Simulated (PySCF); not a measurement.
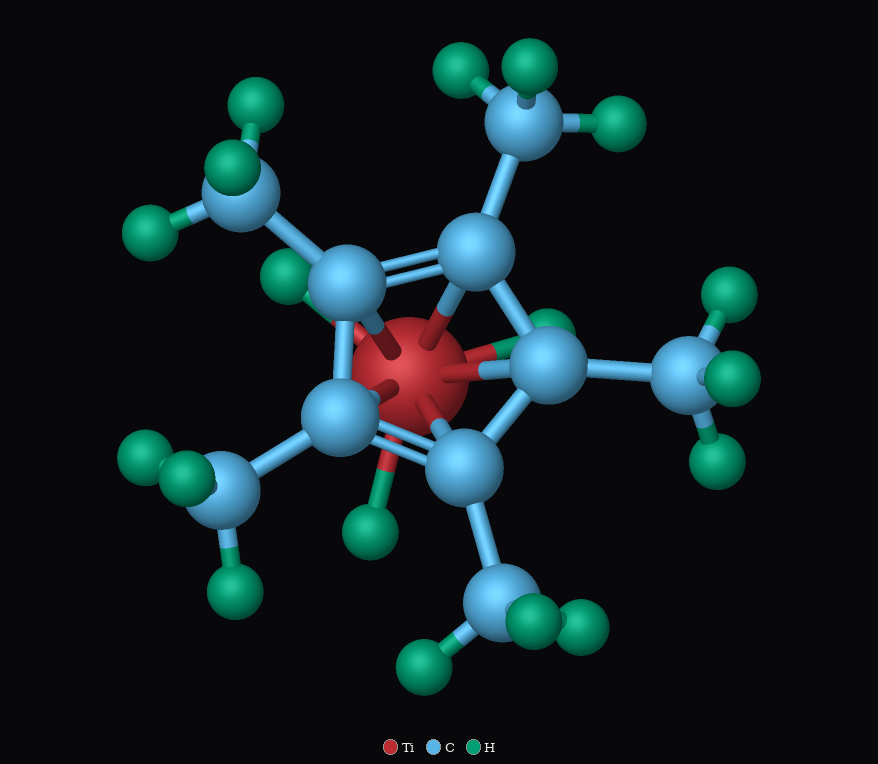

Figure drawn from computed geometries.

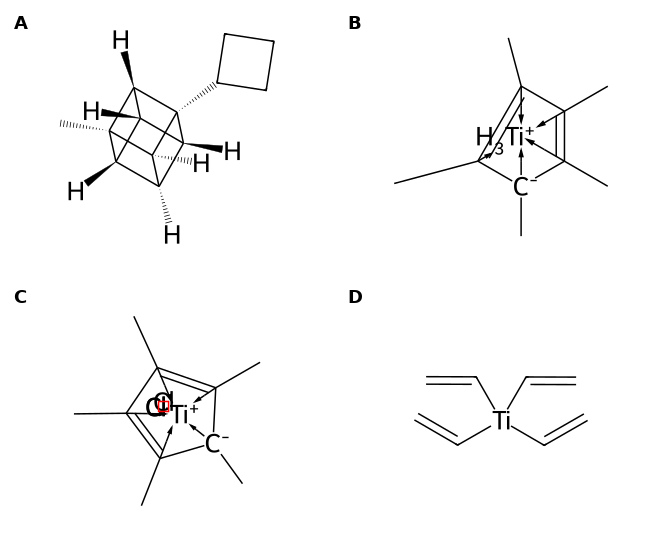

Question: Which structural formula matches the 3D model?

Answer: B, `C[c]12->[TiH3+]345<-[c]1(C)[c]->3(C)[c-]->4(C)[c]->52C`.

Cost: 4 timed runs behind this (inputs of 21 to 29 atoms) needed 2 to 12 min of wall time each, on 2 threads of various AMD EPYC and Intel Xeon processors. The hosts were shared, so the times are rough.
